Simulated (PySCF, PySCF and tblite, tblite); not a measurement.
# C₆H₈N₂: conformers and averaged spectra

Aim: find the conformers of C₆H₈N₂ (`CNc1cccnc1`), weigh them, and average their properties.

Programs: PySCF 2.14.0 with density-fitted response routines of our own, and tblite 0.8.0. All values are computed, except where a source is named. Atoms count from 0 throughout.

## (1) The molecule as given

16 atoms, charge 0, multiplicity 1; geometry from: MMFF94s geometry.

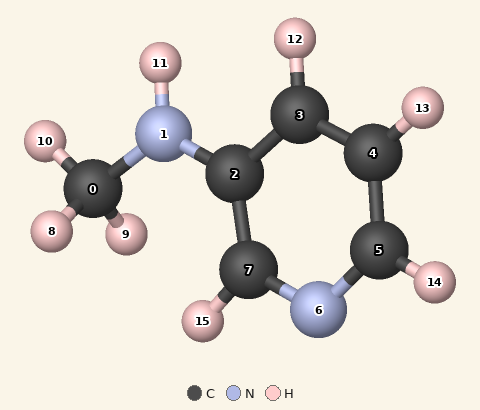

The starting geometry (carbon dark grey, nitrogen light blue, hydrogen pink), atoms numbered.

## (2) GFN2-xTB relaxation, conformer 1

The job: settings as JSON, then the geometry in Å.

```
{"job": {"xc": "GFN2-xTB", "basis": "xTB", "kind": "relax"}, "charge": 0, "multiplicity": 1}
C      2.566400    -0.323000     0.125800
N      1.436300     0.598300     0.167900
C      0.132700     0.191900     0.073700
C     -0.893100     1.160400     0.122500
C     -2.233800     0.778700     0.033000
C     -2.535200    -0.560500    -0.143000
N     -1.593900    -1.523500    -0.209600
C     -0.295600    -1.118900    -0.095000
H      2.598000    -0.851200    -0.830600
H      2.505200    -1.050200     0.946400
H      3.490200     0.236200     0.232400
H      1.638200     1.575800     0.300500
H     -0.652600     2.204600     0.271700
H     -3.018200     1.520500     0.069700
H     -3.560900    -0.891700    -0.225400
H      0.408700    -1.938600    -0.145900
```

Run with:

```bash
> OMP_NUM_THREADS=1 python ens_run.py task.json out
```

This one command runs the whole study; its stages follow in the order run.

Log:

```text
step      E/eV     max force
  0    -619.03445    2.204
  1    -619.11368    0.765
  2    -619.12838    0.279
  3    -619.13626    0.217
  4    -619.14146    0.189
  5    -619.14404    0.123
  6    -619.14669    0.096
  7    -619.14827    0.097
  8    -619.14896    0.064
  9    -619.14925    0.046
 10    -619.14948    0.031
 11    -619.14948    0.031
 12    -619.14958    0.031
 13    -619.14974    0.033
 14    -619.14987    0.029
 15    -619.14999    0.032
 16    -619.15017    0.030
 17    -619.15033    0.036
 18    -619.15046    0.030
 19    -619.15056    0.026
 20    -619.15070    0.036
 21    -619.15087    0.039
 22    -619.15101    0.035
 23    -619.15108    0.019
 24    -619.15112    0.019
 25    -619.15116    0.016
 26    -619.15122    0.019
 27    -619.15127    0.019
 28    -619.15130    0.015
 29    -619.15133    0.014
 30    -619.15135    0.012
 31    -619.15137    0.010
 32    -619.15138    0.009
 33    -619.15140    0.009
 34    -619.15141    0.013
 35    -619.15144    0.014
 36    -619.15147    0.020
 37    -619.15152    0.024
 38    -619.15164    0.040
 39    -619.15182    0.072
 40    -619.15217    0.071
 41    -619.15275    0.163
 42    -619.15238    0.235
 43    -619.15421    0.062
 44    -619.15470    0.072
 45    -619.15526    0.099
 46    -619.15625    0.103
 47    -619.15710    0.046
 48    -619.15729    0.041
 49    -619.15757    0.030
 50    -619.15773    0.032
 51    -619.15788    0.029
 52    -619.15800    0.035
 53    -619.15816    0.039
 54    -619.15842    0.054
 55    -619.15880    0.070
 56    -619.15920    0.060
 57    -619.15950    0.037
 58    -619.15973    0.035
 59    -619.15993    0.038
 60    -619.16014    0.036
 61    -619.16034    0.034
 62    -619.16054    0.042
 63    -619.16073    0.038
 64    -619.16088    0.029
 65    -619.16098    0.025
 66    -619.16106    0.023
 67    -619.16113    0.021
 68    -619.16120    0.021
 69    -619.16126    0.020
 70    -619.16130    0.020
 71    -619.16134    0.018
 72    -619.16139    0.016
 73    -619.16144    0.016
 74    -619.16148    0.016
 75    -619.16153    0.015
 76    -619.16158    0.015
 77    -619.16163    0.018
 78    -619.16168    0.014
 79    -619.16170    0.016
 80    -619.16173    0.013
 81    -619.16174    0.010
 82    -619.16176    0.009
 83    -619.16178    0.010
 84    -619.16179    0.013
 85    -619.16181    0.012
 86    -619.16182    0.010
 87    -619.16184    0.009
 88    -619.16186    0.008
 89    -619.16187    0.007
 90    -619.16187    0.005
 91    -619.16188    0.004
 92    -619.16188    0.003
```

Hardware: 1 thread of Arm Neoverse V2, shared host.

Gain 0.127 eV; displacement 0.11 Å root mean square.

**GFN2-xTB relaxation, conformer 2**

The job: settings as JSON, then the geometry in Å.

```
{"job": {"xc": "GFN2-xTB", "basis": "xTB", "kind": "relax"}, "charge": 0, "multiplicity": 1}
C      2.440500     0.548700     0.260100
N      1.520700    -0.442000    -0.264700
C      0.159100    -0.352400    -0.184000
C     -0.524600     0.736300     0.380300
C     -1.920500     0.759600     0.429600
C     -2.622600    -0.298900    -0.131200
N     -2.022400    -1.360900    -0.701300
C     -0.659700    -1.352900    -0.705700
H      2.292300     1.510900    -0.239000
H      3.460400     0.234700     0.086800
H      2.302700     0.678400     1.339100
H      1.926800    -1.269400    -0.690300
H      0.016400     1.562600     0.831600
H     -2.441400     1.596200     0.866400
H     -3.706600    -0.308600    -0.124000
H     -0.228700    -2.233100    -1.165300
```

Log:

```text
step      E/eV     max force
  0    -619.04198    2.223
  1    -619.11711    0.679
  2    -619.12871    0.262
  3    -619.13640    0.216
  4    -619.14122    0.163
  5    -619.14473    0.158
  6    -619.14750    0.129
  7    -619.14913    0.095
  8    -619.14988    0.067
  9    -619.15023    0.060
 10    -619.15045    0.050
 11    -619.15062    0.038
 12    -619.15062    0.038
 13    -619.15069    0.034
 14    -619.15079    0.026
 15    -619.15082    0.020
 16    -619.15090    0.020
 17    -619.15094    0.020
 18    -619.15097    0.013
 19    -619.15099    0.009
 20    -619.15100    0.008
 21    -619.15101    0.007
 22    -619.15102    0.007
 23    -619.15103    0.006
 24    -619.15103    0.005
 25    -619.15104    0.005
 26    -619.15104    0.005
 27    -619.15105    0.008
 28    -619.15106    0.012
 29    -619.15108    0.016
 30    -619.15114    0.026
 31    -619.15131    0.069
 32    -619.15145    0.160
 33    -619.15214    0.100
 34    -619.14645    0.628
 35    -619.15349    0.282
 36    -619.15478    0.077
 37    -619.15552    0.050
 38    -619.15573    0.149
 39    -619.15617    0.045
 40    -619.15637    0.038
 41    -619.15700    0.034
 42    -619.15711    0.034
 43    -619.15756    0.035
 44    -619.15780    0.038
 45    -619.15812    0.044
 46    -619.15842    0.042
 47    -619.15879    0.045
 48    -619.15912    0.043
 49    -619.15934    0.034
 50    -619.15948    0.027
 51    -619.15960    0.024
 52    -619.15973    0.034
 53    -619.15984    0.031
 54    -619.15990    0.018
 55    -619.15996    0.020
 56    -619.16005    0.030
 57    -619.16021    0.053
 58    -619.16045    0.067
 59    -619.16071    0.057
 60    -619.16093    0.036
 61    -619.16111    0.037
 62    -619.16129    0.044
 63    -619.16146    0.046
 64    -619.16155    0.025
 65    -619.16159    0.013
 66    -619.16160    0.008
 67    -619.16161    0.010
 68    -619.16162    0.007
 69    -619.16162    0.005
 70    -619.16162    0.004
```

Hardware: 1 thread of Arm Neoverse V2, shared host.

The energy fell by 0.120 eV, and the atoms moved 0.11 Å (root mean square).

## (3) Shieldings, conformer 1: B3LYP/pcSseg-1 in chloroform

The job: settings as JSON, then the geometry in Å.

```
{"job": {"xc": "B3LYP", "basis": "pcSseg-1", "solvent": "chloroform", "kind": "nmr", "pop": true}, "charge": 0, "multiplicity": 1}
C      2.522047    -0.328019     0.157263
N      1.438483     0.611086     0.008839
C      0.123160     0.222144     0.002221
C     -0.893009     1.176833     0.128750
C     -2.212441     0.779192     0.058886
C     -2.491799    -0.567302    -0.131042
N     -1.544879    -1.481772    -0.247759
C     -0.283655    -1.106509    -0.183949
H      2.524662    -1.023743    -0.682943
H      2.455741    -0.905276     1.087837
H      3.462283     0.219095     0.151044
H      1.605924     1.532632     0.383714
H     -0.633575     2.216613     0.279510
H     -3.010479     1.499805     0.154713
H     -3.508299    -0.931117    -0.188985
H      0.438238    -1.904718    -0.284001
```

Log:

```text
coarse grid: 13600 points
cycle   1  E = -342.8181144957  dE =  1.342e+00  |g| = 4.036e-01  |ddm| = 3.824e+00
cycle   2  E = -342.8107817691  dE =  7.333e-03  |g| = 4.630e-01  |ddm| = 1.059e+00
cycle   3  E = -342.8594466639  dE = -4.866e-02  |g| = 9.441e-02  |ddm| = 5.408e-01
cycle   4  E = -342.8610958009  dE = -1.649e-03  |g| = 3.804e-02  |ddm| = 9.951e-02
cycle   5  E = -342.8614292069  dE = -3.334e-04  |g| = 8.738e-03  |ddm| = 4.478e-02
cycle   6  E = -342.8614445741  dE = -1.537e-05  |g| = 4.269e-03  |ddm| = 1.155e-02
cycle   7  E = -342.8614489581  dE = -4.384e-06  |g| = 5.039e-04  |ddm| = 3.712e-03
final grid: 132208 points
cycle   8  E = -342.9217645464  dE = -4.220e-05  |g| = 6.203e-03  |ddm| = 3.668e-02
cycle   9  E = -342.9217627544  dE =  1.792e-06  |g| = 6.874e-03  |ddm| = 1.254e-02
cycle  10  E = -342.9217740239  dE = -1.127e-05  |g| = 9.333e-04  |ddm| = 6.454e-03
cycle  11  E = -342.9217742119  dE = -1.880e-07  |g| = 2.647e-04  |ddm| = 9.190e-04
cycle  12  E = -342.9217742266  dE = -1.478e-08  |g| = 7.545e-05  |ddm| = 2.650e-04
cycle  13  E = -342.9217742280  dE = -1.313e-09  |g| = 2.540e-05  |ddm| = 8.958e-05
cycle  14  E = -342.9217742281  dE = -1.590e-10  |g| = 7.331e-06  |ddm| = 2.684e-05
converged SCF energy = -342.9217742281

GIAO shielding tensors (ppm)
atom      isotropic    diamagn.    paramagn.     s11        s22        s33       span
  0 C      149.827     243.688     -93.860    125.030    145.942    178.511     53.481
  1 N      186.638     325.696    -139.058    153.275    168.446    238.192     84.918
  2 C       30.473     257.267    -226.795    -55.136     -2.521    149.075    204.210
  3 C       54.872     253.051    -198.178    -38.739     43.142    160.215    198.954
  4 C       51.894     256.317    -204.423    -64.182     49.621    170.242    234.424
  5 C       38.672     251.797    -213.125    -64.278     39.457    140.837    205.116
  6 N      -89.505     333.268    -422.774   -389.777   -183.001    304.261    694.038
  7 C       46.833     251.633    -204.799    -40.902     38.699    142.702    183.603
  8 H       28.665      29.467      -0.802     24.994     26.291     34.710      9.716
  9 H       28.988      29.221      -0.233     24.937     26.675     35.352     10.415
 10 H       28.655      27.355       1.300     24.101     27.251     34.614     10.513
 11 H       28.226      35.032      -6.806     18.755     29.653     36.271     17.516
 12 H       24.741      32.845      -8.104     21.042     24.013     29.168      8.125
 13 H       24.574      30.340      -5.765     22.067     23.882     27.774      5.707
 14 H       23.760      29.121      -5.361     19.960     24.359     26.961      7.001
 15 H       23.785      32.776      -8.991     18.847     23.040     29.467     10.620
```

It took 20 s on 1 thread of Arm Neoverse V2, shared host; peak memory 0.95 GiB.

This run: HOMO -5.74 eV, LUMO -0.72 eV; dipole 4.60 D.

## (4) Shieldings, conformer 2: B3LYP/pcSseg-1 in chloroform

The job: settings as JSON, then the geometry in Å.

```
{"job": {"xc": "B3LYP", "basis": "pcSseg-1", "solvent": "chloroform", "kind": "nmr", "pop": false}, "charge": 0, "multiplicity": 1}
C      2.409214     0.522268     0.282213
N      1.505673    -0.366235    -0.405534
C      0.145440    -0.305909    -0.240266
C     -0.514317     0.789199     0.324688
C     -1.896134     0.778382     0.391569
C     -2.586455    -0.318263    -0.099147
N     -1.975071    -1.364243    -0.634531
C     -0.663023    -1.357199    -0.701646
H      2.225503     1.551168    -0.031543
H      3.430347     0.261661     0.013172
H      2.307434     0.465766     1.373375
H      1.864629    -1.287409    -0.603764
H      0.040050     1.633230     0.705664
H     -2.427551     1.612613     0.824424
H     -3.665701    -0.371437    -0.063678
H     -0.207637    -2.234649    -1.146405
```

Log:

```text
coarse grid: 13600 points
cycle   1  E = -342.8179956006  dE =  1.341e+00  |g| = 4.052e-01  |ddm| = 3.827e+00
cycle   2  E = -342.8090452999  dE =  8.950e-03  |g| = 4.710e-01  |ddm| = 1.065e+00
cycle   3  E = -342.8595906102  dE = -5.055e-02  |g| = 9.527e-02  |ddm| = 5.438e-01
cycle   4  E = -342.8613183853  dE = -1.728e-03  |g| = 3.725e-02  |ddm| = 1.002e-01
cycle   5  E = -342.8616358268  dE = -3.174e-04  |g| = 9.239e-03  |ddm| = 4.443e-02
cycle   6  E = -342.8616531728  dE = -1.735e-05  |g| = 4.334e-03  |ddm| = 1.217e-02
cycle   7  E = -342.8616577395  dE = -4.567e-06  |g| = 4.881e-04  |ddm| = 3.795e-03
final grid: 132208 points
cycle   8  E = -342.9223438943  dE = -4.263e-05  |g| = 6.416e-03  |ddm| = 3.809e-02
cycle   9  E = -342.9223418470  dE =  2.047e-06  |g| = 7.189e-03  |ddm| = 1.277e-02
cycle  10  E = -342.9223539249  dE = -1.208e-05  |g| = 1.028e-03  |ddm| = 6.638e-03
cycle  11  E = -342.9223541430  dE = -2.181e-07  |g| = 2.727e-04  |ddm| = 9.845e-04
cycle  12  E = -342.9223541573  dE = -1.436e-08  |g| = 8.367e-05  |ddm| = 2.910e-04
cycle  13  E = -342.9223541589  dE = -1.575e-09  |g| = 3.136e-05  |ddm| = 1.068e-04
cycle  14  E = -342.9223541591  dE = -2.367e-10  |g| = 7.896e-06  |ddm| = 3.119e-05
converged SCF energy = -342.9223541591

GIAO shielding tensors (ppm)
atom      isotropic    diamagn.    paramagn.     s11        s22        s33       span
  0 C      150.167     244.178     -94.012    125.630    146.307    178.563     52.933
  1 N      188.378     325.626    -137.248    151.024    174.229    239.882     88.858
  2 C       29.802     257.180    -227.378    -56.902     -1.801    148.109    205.012
  3 C       62.494     254.063    -191.569    -32.469     41.411    178.541    211.011
  4 C       51.556     255.710    -204.154    -65.888     48.567    171.989    237.878
  5 C       39.423     251.884    -212.462    -62.492     40.016    140.744    203.236
  6 N      -88.146     333.734    -421.881   -379.455   -181.238    296.254    675.710
  7 C       39.967     251.097    -211.130    -49.169     43.373    125.698    174.868
  8 H       28.738      29.810      -1.072     25.010     26.417     34.788      9.777
  9 H       28.613      27.444       1.169     24.025     27.182     34.632     10.607
 10 H       29.041      29.647      -0.606     25.126     26.558     35.437     10.311
 11 H       28.096      34.668      -6.571     18.787     29.039     36.463     17.677
 12 H       24.881      33.821      -8.940     20.772     23.864     30.007      9.234
 13 H       24.501      30.901      -6.400     22.010     23.589     27.905      5.894
 14 H       23.786      29.031      -5.245     19.974     24.392     26.990      7.016
 15 H       23.682      31.798      -8.116     19.139     23.209     28.697      9.559
```

Wall time 19 s (1 thread of Arm Neoverse V2, shared host); peak memory 1 GiB.

Key values: HOMO -5.73 eV, LUMO -0.68 eV; dipole 4.54 D.

## (5) Couplings, conformer 1: B3LYP/6-31G*+pcJ-1

The job: settings as JSON, then the geometry in Å.

```
{"job": {"xc": "B3LYP", "basis": {"default": "6-31G*", "H": "pcJ-1"}, "nuclei": ["H", "F", "P", "Si", "B"], "kind": "j"}, "charge": 0, "multiplicity": 1}
C      2.522047    -0.328019     0.157263
N      1.438483     0.611086     0.008839
C      0.123160     0.222144     0.002221
C     -0.893009     1.176833     0.128750
C     -2.212441     0.779192     0.058886
C     -2.491799    -0.567302    -0.131042
N     -1.544879    -1.481772    -0.247759
C     -0.283655    -1.106509    -0.183949
H      2.524662    -1.023743    -0.682943
H      2.455741    -0.905276     1.087837
H      3.462283     0.219095     0.151044
H      1.605924     1.532632     0.383714
H     -0.633575     2.216613     0.279510
H     -3.010479     1.499805     0.154713
H     -3.508299    -0.931117    -0.188985
H      0.438238    -1.904718    -0.284001
```

Log:

```text
coarse grid: 13600 points
cycle   1  E = -342.9642894251  dE =  1.370e+00  |g| = 4.288e-01  |ddm| = 3.984e+00
cycle   2  E = -342.9516410665  dE =  1.265e-02  |g| = 5.047e-01  |ddm| = 1.213e+00
cycle   3  E = -343.0128523432  dE = -6.121e-02  |g| = 1.249e-01  |ddm| = 6.862e-01
cycle   4  E = -343.0161847786  dE = -3.332e-03  |g| = 4.307e-02  |ddm| = 1.513e-01
cycle   5  E = -343.0166460829  dE = -4.613e-04  |g| = 1.162e-02  |ddm| = 5.777e-02
cycle   6  E = -343.0166786461  dE = -3.256e-05  |g| = 4.578e-03  |ddm| = 1.587e-02
cycle   7  E = -343.0166836937  dE = -5.048e-06  |g| = 5.648e-04  |ddm| = 4.358e-03
final grid: 132208 points
cycle   8  E = -342.9522850744  dE = -4.191e-05  |g| = 6.757e-03  |ddm| = 3.256e-02
cycle   9  E = -342.9522821333  dE =  2.941e-06  |g| = 7.651e-03  |ddm| = 1.531e-02
cycle  10  E = -342.9522967981  dE = -1.466e-05  |g| = 1.365e-03  |ddm| = 8.391e-03
cycle  11  E = -342.9522972858  dE = -4.877e-07  |g| = 2.886e-04  |ddm| = 1.614e-03
cycle  12  E = -342.9522973063  dE = -2.045e-08  |g| = 9.852e-05  |ddm| = 3.439e-04
cycle  13  E = -342.9522973085  dE = -2.213e-09  |g| = 2.817e-05  |ddm| = 1.083e-04
cycle  14  E = -342.9522973087  dE = -1.887e-10  |g| = 7.495e-06  |ddm| = 3.293e-05
converged SCF energy = -342.9522973087

Indirect spin-spin couplings (Hz)
  i      j    bonds     total        FC       PSO       DSO        SD
  8 H    9 H    2    -10.697   -10.224     1.966    -2.438         -
  8 H   10 H    2    -15.478   -14.921     2.021    -2.578         -
  8 H   11 H    3     10.036    11.050     2.402    -3.416         -
  8 H   12 H    5     -0.476    -0.107     0.831    -1.200         -
  8 H   13 H    6     -0.309     0.029     0.664    -1.002         -
  8 H   14 H    7     -0.503    -0.203     0.551    -0.852         -
  8 H   15 H    5      0.444    -0.380    -1.711     2.535         -
  9 H   10 H    2    -12.866   -12.306     2.056    -2.615         -
  9 H   11 H    3     -1.070    -0.475     1.374    -1.969         -
  9 H   12 H    5     -0.495    -0.207     0.633    -0.921         -
  9 H   13 H    6     -0.247     0.064     0.591    -0.902         -
  9 H   14 H    7     -0.659    -0.366     0.529    -0.822         -
 10 H   11 H    3      7.486     7.361     0.198    -0.073         -
 10 H   12 H    5     -0.221    -0.022     0.546    -0.745         -
 10 H   13 H    6     -0.231     0.071     0.644    -0.946         -
 10 H   14 H    7     -0.348    -0.011     0.678    -1.015         -
 10 H   15 H    5     -0.200     0.101     0.762    -1.064         -
 11 H   12 H    4      0.599    -0.134    -1.383     2.116         -
 11 H   13 H    5     -0.157     0.116     0.592    -0.865         -
 11 H   14 H    6     -0.346     0.096     0.892    -1.333         -
 11 H   15 H    4     -1.277    -0.582     1.517    -2.211         -
 12 H   13 H    3      8.902     9.141     0.162    -0.402         -
 12 H   14 H    4      0.637     1.300     1.228    -1.891         -
 12 H   15 H    4      2.318     3.000     1.309    -1.991         -
 13 H   14 H    3      5.134     5.328     0.317    -0.511         -
 14 H   15 H    4     -1.470    -0.740     1.274    -2.003         -
```

It took 24 s on 1 thread of Arm Neoverse V2, shared host; peak memory 0.97 GiB.

This run: HOMO -5.49 eV, LUMO -0.25 eV; dipole 3.51 D.

## (6) Couplings, conformer 2: B3LYP/6-31G*+pcJ-1

The job: settings as JSON, then the geometry in Å.

```
{"job": {"xc": "B3LYP", "basis": {"default": "6-31G*", "H": "pcJ-1"}, "nuclei": ["H", "F", "P", "Si", "B"], "kind": "j"}, "charge": 0, "multiplicity": 1}
C      2.409214     0.522268     0.282213
N      1.505673    -0.366235    -0.405534
C      0.145440    -0.305909    -0.240266
C     -0.514317     0.789199     0.324688
C     -1.896134     0.778382     0.391569
C     -2.586455    -0.318263    -0.099147
N     -1.975071    -1.364243    -0.634531
C     -0.663023    -1.357199    -0.701646
H      2.225503     1.551168    -0.031543
H      3.430347     0.261661     0.013172
H      2.307434     0.465766     1.373375
H      1.864629    -1.287409    -0.603764
H      0.040050     1.633230     0.705664
H     -2.427551     1.612613     0.824424
H     -3.665701    -0.371437    -0.063678
H     -0.207637    -2.234649    -1.146405
```

Log:

```text
coarse grid: 13600 points
cycle   1  E = -342.9645080149  dE =  1.369e+00  |g| = 4.294e-01  |ddm| = 3.988e+00
cycle   2  E = -342.9505653690  dE =  1.394e-02  |g| = 5.107e-01  |ddm| = 1.248e+00
cycle   3  E = -343.0132869818  dE = -6.272e-02  |g| = 1.229e-01  |ddm| = 7.058e-01
cycle   4  E = -343.0165089530  dE = -3.222e-03  |g| = 4.293e-02  |ddm| = 1.510e-01
cycle   5  E = -343.0169565814  dE = -4.476e-04  |g| = 1.272e-02  |ddm| = 5.895e-02
cycle   6  E = -343.0169962342  dE = -3.965e-05  |g| = 4.505e-03  |ddm| = 1.696e-02
cycle   7  E = -343.0170011912  dE = -4.957e-06  |g| = 5.934e-04  |ddm| = 4.306e-03
final grid: 132208 points
cycle   8  E = -342.9529938160  dE = -4.318e-05  |g| = 6.879e-03  |ddm| = 3.220e-02
cycle   9  E = -342.9529909965  dE =  2.819e-06  |g| = 7.772e-03  |ddm| = 1.538e-02
cycle  10  E = -342.9530059387  dE = -1.494e-05  |g| = 1.333e-03  |ddm| = 8.450e-03
cycle  11  E = -342.9530063690  dE = -4.303e-07  |g| = 3.144e-04  |ddm| = 1.516e-03
cycle  12  E = -342.9530063912  dE = -2.222e-08  |g| = 1.160e-04  |ddm| = 3.969e-04
cycle  13  E = -342.9530063945  dE = -3.279e-09  |g| = 3.359e-05  |ddm| = 1.445e-04
cycle  14  E = -342.9530063948  dE = -2.840e-10  |g| = 8.856e-06  |ddm| = 3.631e-05
converged SCF energy = -342.9530063948

Indirect spin-spin couplings (Hz)
  i      j    bonds     total        FC       PSO       DSO        SD
  8 H    9 H    2    -15.491   -14.936     2.019    -2.574         -
  8 H   10 H    2    -10.458    -9.982     1.971    -2.447         -
  8 H   11 H    3      9.747    10.759     2.398    -3.410         -
  8 H   12 H    5      0.359    -0.436    -1.685     2.480         -
  8 H   14 H    7     -0.522    -0.225     0.563    -0.861         -
  8 H   15 H    5     -0.417    -0.059     0.833    -1.190         -
  9 H   10 H    2    -13.003   -12.444     2.053    -2.612         -
  9 H   11 H    3      7.382     7.258     0.198    -0.075         -
  9 H   12 H    5     -0.317    -0.001     0.768    -1.083         -
  9 H   13 H    6     -0.287     0.029     0.691    -1.007         -
  9 H   14 H    7     -0.355    -0.024     0.670    -1.001         -
  9 H   15 H    5     -0.227    -0.040     0.541    -0.729         -
 10 H   11 H    3     -1.049    -0.452     1.386    -1.983         -
 10 H   14 H    7     -0.713    -0.423     0.533    -0.823         -
 10 H   15 H    5     -0.427    -0.149     0.631    -0.909         -
 11 H   12 H    4     -1.192    -0.464     1.504    -2.233         -
 11 H   13 H    5      0.227     0.745     1.065    -1.584         -
 11 H   14 H    6     -0.404     0.039     0.867    -1.310         -
 11 H   15 H    4      0.756    -0.015    -1.390     2.161         -
 12 H   13 H    3      9.177     9.367     0.102    -0.292         -
 12 H   14 H    4      0.665     1.315     1.204    -1.854         -
 12 H   15 H    4      2.404     3.087     1.308    -1.990         -
 13 H   14 H    3      5.212     5.415     0.300    -0.503         -
 14 H   15 H    4     -1.463    -0.719     1.298    -2.043         -
```

Wall time 24 s (1 thread of Arm Neoverse V2, shared host); peak memory 0.97 GiB.

This run: HOMO -5.48 eV, LUMO -0.21 eV; dipole 3.41 D.

[end of part 1 of 2]
